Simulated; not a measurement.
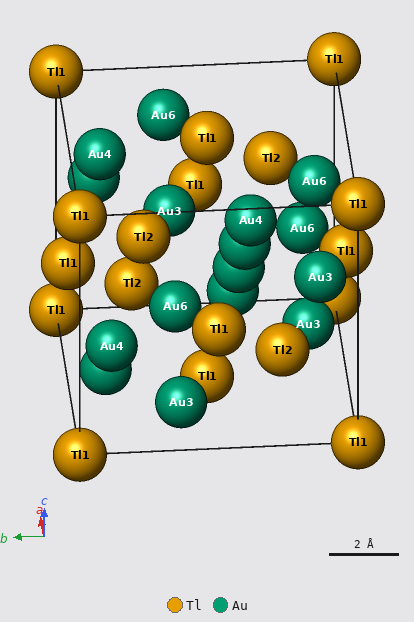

Figure 1. The structure as given in the input (spheres-only view of the cell 4 times as large as that of the calculation, set on its symmetry axes, seen at an oblique angle; atoms are numbered from 1 in the order of the input).

**Run report: TlAu2, single-point calculation**

System: TlAu2 (Fd-3m, 6 atoms in the cell).
Method: DFT PBE, scalar-relativistic, plane waves, PAW, no spin polarisation.

The structure was made by swapping elements on the sites of another compound; it need not be a known phase. It belongs to a series of runs on one base structure; here: cubic Laves (C15) type (Fd-3m, No. 227). Figures and captions count atoms from 1; the log counts them from 0 in places.

### The program's output
```
Engine: dft, aarch64-unknown-linux-gnu
Pseudopotentials: kind: paw
Pseudopotential: Tl, paw, valence charge 13, recommended cutoff 420 eV (normal), Tl.paw
Pseudopotential: Au, paw, valence charge 19, recommended cutoff 420 eV (normal), Au.paw
Functional definition: PBE
  parameter kappa = 0.804
  parameter beta = 0.06672455060314922
  exchange = pbe_x(kappa = kappa, mu = beta*pi^2/3)
  correlation = pbe_c(beta = beta)
Crystal: 6 atoms, lattice volume = 132.991 Å³
Basis set: ecut = 420 eV, 2637 PW (Γ), exchange–correlation on 80×80×80 points (8 copies of the dense FFT grid, shifted against one another)
Bands: 62, of which v1, the nominal top of the filled ones, is band 51 counted from 1 (50 counted from 0)
Symmetry: 48 space group operations
Space group: Fd-3m (ITA 227), of the structure as read, at distance tolerance 5.1e-5 Å
k-points: 8 of 64
Non-local potential: Tl, projectors of the file, l = 0: 2, l = 1: 2, l = 2: 2, l = 3: 1
Non-local potential: Au, projectors of the file, l = 0: 3, l = 1: 2, l = 2: 2, l = 3: 1
PAW form: soft (Blöchl's): semilocal exchange-correlation on the pseudo side does not see the compensation charge
PAW one-centre angular grid: Tl, 590 points (default); XC on 64 Gauss nodes
PAW one-centre angular grid: Au, 590 points (default); XC on 64 Gauss nodes
Initial density: superposition of atomic densities (neutral atoms: chi_scale 0, normalization atom), corrected by the library's trained network
Initial wavefunctions: pseudopotential atomic-orbital guess
Functional: x = pbe(κ = 0.804, μ = 0.2195149727645171), c = pbe(β = 0.06672455060314922)
SCF iter   1: F=—  HF=-75485.703211 eV  |F-HF|=—  |Δ(HF+E_count)|=         —  Δρ=4.85e-3  dr2=3.35e-2  ethr=1.77e-3  ⟨swp⟩=5.6  Hψ=1681  notcnv=0  defer=9
preconditioner: auto → Resta (q_TF=auto, 2.610 Å⁻¹)  ε∞=7.3  [insulator: Δε(μ)=0.160 eV  Ē_g=10.700 eV  σ=0.100 eV  W_gap=0.74  n_scr=50 (ndim 8)  ℏωp=26.9 eV  f_vac=0.000  D(μ)=2.82/eV (n_scr^D=14)  ε∞_Penn≈7.3]
SCF iter   2: F=—  HF=-75485.700637 eV  |F-HF|=—  |Δ(HF+E_count)|=   2.57e-3  Δρ=2.22e-3  dr2=4.11e-3  ethr=3.28e-5  ⟨swp⟩=2.2  Hψ=766  notcnv=0  defer=13
SCF iter   3: F=—  HF=-75485.700600 eV  |F-HF|=—  |Δ(HF+E_count)|=   3.71e-5  Δρ=9.25e-4  dr2=7.05e-4  ethr=4.03e-6  ⟨swp⟩=2.1  Hψ=624  notcnv=0  defer=7
automatic band count: iteration 3 solves 61 bands in place of 62: the levels show a gap, and the empty bands left out lie too high to hold charge; the band table lists the bands solved (type scf.n_extra_bands for more)
SCF iter   4: F=—  HF=-75485.700669 eV  |F-HF|=—  |Δ(HF+E_count)|=   6.96e-5  Δρ=1.46e-4  dr2=4.15e-5  ethr=6.91e-7  ⟨swp⟩=2.2  Hψ=648  notcnv=0  defer=7
SCF iter   5: F=—  HF=-75485.700667 eV  |F-HF|=—  |Δ(HF+E_count)|=   2.79e-6  Δρ=4.66e-5  dr2=2.95e-6  ethr=4.07e-8  ⟨swp⟩=2.0  Hψ=742  notcnv=0  defer=7
SCF iter   6: F=—  HF=-75485.700667 eV  |F-HF|=—  |Δ(HF+E_count)|=   5.59e-7  Δρ=9.23e-6  dr2=1.23e-7  ethr=2.89e-9  ⟨swp⟩=2.1  Hψ=703  notcnv=0  defer=7
SCF iter   7: F=-75485.700667 eV  HF=-75485.700667 eV  |F-HF|=5.34e-9  |Δ(HF+E_count)|=   1.62e-8  Δρ=2.04e-6  dr2=9.54e-9  ethr=9.80e-11  ⟨swp⟩=7.5  Hψ=1857  notcnv=0
SCF 1 converged in 7 iterations: F = -75485.700667 eV  dr2 = 9.54e-9
  greatest PAW one-centre occupation: 1.000 electrons in one spin orbital (limit 2), on the Au atom at site 5 (counted from 0), in its partial waves of l = 0
```

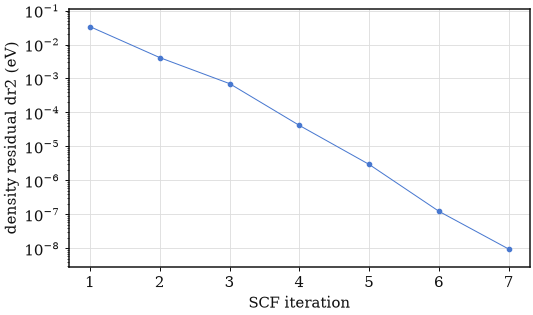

Figure 2. Convergence of the self-consistent field: density residual dr2 against the SCF iteration. The residual falls at every step.

```
SCF converged after 7 iterations
Free energy (F): -75485.700667 eV
Harris-Foulkes:  -75485.700667 eV  (|F-HF|=5.34e-9)
Internal energy: -75485.685861 eV  (E = F + TS)
E sigma→0 (E₀):  -75485.693264 eV
Entropy (-TS):   -0.014806 eV (-2.468 meV/atom)
Fermi energy:    14.786708 eV
--- Per-component energies (eV) ---
  E_band       = -1128.958534
  E_kinetic    = 3085.802937
  E_local      = -10837.526002  (includes V_loc(G=0)·N_el)
  E_nonlocal   = 931.131958
  E_hartree    = 4534.833899
  E_xc         = -1370.950929
  E_vxc        = -1381.708434  (∫ρ·V_xc dr)
  E_paw        = -59157.700870  (= ΣΔE_a)
  E_vpaw       = -1996.338477  (= ΣTr[D̂ρ^β])
  E_aug_tail   = 0.005900  (compensation charges beyond the density's cutoff)
  E_ewald      = -12671.282753
  E_smearing   = -0.014806  (= −TS)
  E_closure    = -0.000000  (closes the sum)
  Σ components = -75485.700667   (vs F -75485.700667, Δ=0.00e0)
--- Forces (eV/Å), atoms counted from 1 ---
  atom   1  Tl     0.00000000    -0.00000000     0.00000000
  atom   2  Tl    -0.00000000    -0.00000000     0.00000000
  atom   3  Au     0.00000000    -0.00000000    -0.00000000
  atom   4  Au     0.00000000    -0.00000000     0.00000000
  atom   5  Au     0.00000000    -0.00000000    -0.00000000
  atom   6  Au     0.00000000    -0.00000000     0.00000000
  max |Σ_I F_I| component: 2.08e-17 eV/Å
--- Stress (GPa, compression-positive) ---
       -0.828854       0.000000       0.000000
       -0.000000      -0.828854       0.000000
       -0.000000       0.000000      -0.828854
  P = ⅓ Tr σ = -0.8289 GPa (-8.289 kbar)
--- Band table (eV; the first three rows and the last of 8) ---
  k-point 0: bands = ["-90.5577", "-90.5487", "-90.5487", "-90.5487", "-42.1933", "-42.0611", "-42.0611", "-42.0611", "-42.0017", "-42.0017", "-41.9503", "-41.9503", "-41.9503", "-41.9339", "-41.9339", "-41.9339", "3.3077", "3.3077", "3.3077", "3.3279", "3.3279", "3.5433", "3.5433", "3.5433", "3.5556", "3.5556", "5.2769", "7.5676", "8.9020", "8.9020", "8.9020", "9.5960", "9.5960", "9.6235", "9.6235", "9.6235", "10.9880", "11.6323", "11.6323", "11.6323", "11.7642", "11.7642", "11.7642", "11.8108", "11.8108", "13.1020", "13.1020", "13.1020", "13.5554", "14.6959", "14.6959", "14.6959", "15.2628", "16.9621", "16.9621", "16.9621", "18.1719", "18.1719", "18.6380", "18.6380", "18.6380"]
  k-point 1: bands = ["-90.5567", "-90.5496", "-90.5487", "-90.5487", "-42.1757", "-42.0615", "-42.0546", "-42.0546", "-41.9968", "-41.9968", "-41.9680", "-41.9554", "-41.9554", "-41.9403", "-41.9403", "-41.9339", "3.2842", "3.2842", "3.3183", "3.3584", "3.3584", "3.5144", "3.5146", "3.5146", "3.5753", "3.5753", "5.7798", "7.7972", "8.8321", "9.0510", "9.1211", "9.1211", "9.7182", "9.7182", "9.9346", "9.9346", "11.0739", "11.3161", "11.3161", "11.3762", "11.6154", "11.6278", "11.6278", "11.7458", "11.7458", "12.2413", "12.3045", "12.3045", "13.1018", "13.7723", "14.8675", "14.8675", "15.8431", "16.5194", "16.5194", "17.9773", "17.9773", "19.4182", "20.7405", "21.1699", "21.1699"]
  k-point 2: bands = ["-90.5554", "-90.5509", "-90.5487", "-90.5487", "-42.1543", "-42.0623", "-42.0480", "-42.0480", "-41.9891", "-41.9825", "-41.9825", "-41.9733", "-41.9733", "-41.9435", "-41.9435", "-41.9339", "3.2980", "3.2980", "3.3034", "3.3431", "3.3431", "3.5095", "3.5145", "3.5145", "3.5739", "3.5739", "7.0866", "7.1756", "8.3328", "9.3057", "9.3057", "9.3699", "10.2379", "10.2379", "10.2956", "10.5053", "10.5130", "10.5130", "10.6478", "10.6478", "11.0850", "11.0850", "11.5986", "11.7269", "11.7269", "11.7884", "11.7884", "12.4803", "13.1018", "13.1460", "14.6230", "14.6230", "16.2450", "16.2450", "17.3205", "19.6430", "19.9294", "19.9294", "20.6519", "20.6519", "21.5483"]
  k-point 7: bands = ["-90.5532", "-90.5532", "-90.5487", "-90.5487", "-42.1114", "-42.1114", "-42.0319", "-42.0319", "-41.9919", "-41.9919", "-41.9781", "-41.9781", "-41.9557", "-41.9557", "-41.9482", "-41.9482", "3.2511", "3.2511", "3.3817", "3.3817", "3.4206", "3.4206", "3.4618", "3.4618", "3.6159", "3.6159", "7.8477", "7.8477", "8.5221", "8.5221", "9.6325", "9.6325", "9.9483", "9.9483", "10.1224", "10.1224", "10.5182", "10.5182", "10.6289", "10.6289", "11.0717", "11.0717", "11.2208", "11.2208", "11.6608", "11.6608", "12.1491", "12.1491", "12.1706", "12.1706", "15.2044", "15.2044", "16.2025", "16.2025", "19.9577", "19.9577", "20.7751", "20.7751", "20.9916", "20.9916", "22.3182"]
```

This output came from the following input.

### The input
```yaml
crystal:
  lattice:
    - [0.0, 4.0513310766, 4.0513310766]
    - [4.0513310766, 0.0, 4.0513310766]
    - [4.0513310766, 4.0513310766, 0.0]
  atoms:
    - { symbol: Tl, position: [0.0, 0.0, 0.0] }
    - { symbol: Tl, position: [0.25, 0.25, 0.25] }
    - { symbol: Au, position: [0.625, 0.625, 0.625] }
    - { symbol: Au, position: [0.125, 0.625, 0.625] }
    - { symbol: Au, position: [0.625, 0.625, 0.125] }
    - { symbol: Au, position: [0.625, 0.125, 0.625] }
basis:
  ecutwfc: 420
kpoints:
  mp_grid: { grid: [4, 4, 4] }
hamiltonian:
  xc: pbe
scf:
  occupations: { method: gaussian, width: 0.1 }
  lower_state_search: "off"
output:
  forces: true
  stress: true
  eigenvalues: true
```

Launched with:
```bash
dft run input.yaml --threads 1 --pin off --max-ram 2560MiB --backend cpu --events-out ev --progress --plain --runs-dir out
```

### Results in brief

```json
{"quantity": "outcome", "value": "converged"}
{"quantity": "space group (tolerance 0.01 Å)", "value": "Fd-3m (227)"}
{"quantity": "electrons treated", "value": "102"}
{"quantity": "free energy", "value": "−75485.7007 eV"}
{"quantity": "Fermi energy", "value": "14.787 eV"}
{"quantity": "gap on the k-point mesh", "value": "none (metallic)"}
{"quantity": "pressure", "value": "−0.83 GPa"}
{"quantity": "largest force (length of the vector)", "value": "under 0.001 eV/Å"}
{"quantity": "hardware", "value": "1 thread of Arm Neoverse V2, 24 GiB of memory available, shared host"}
{"quantity": "wall time", "value": "3.3 s"}
{"quantity": "peak memory", "value": "0.39 GiB"}
```

Spin–orbit coupling is left out, which matters for Au and Tl.
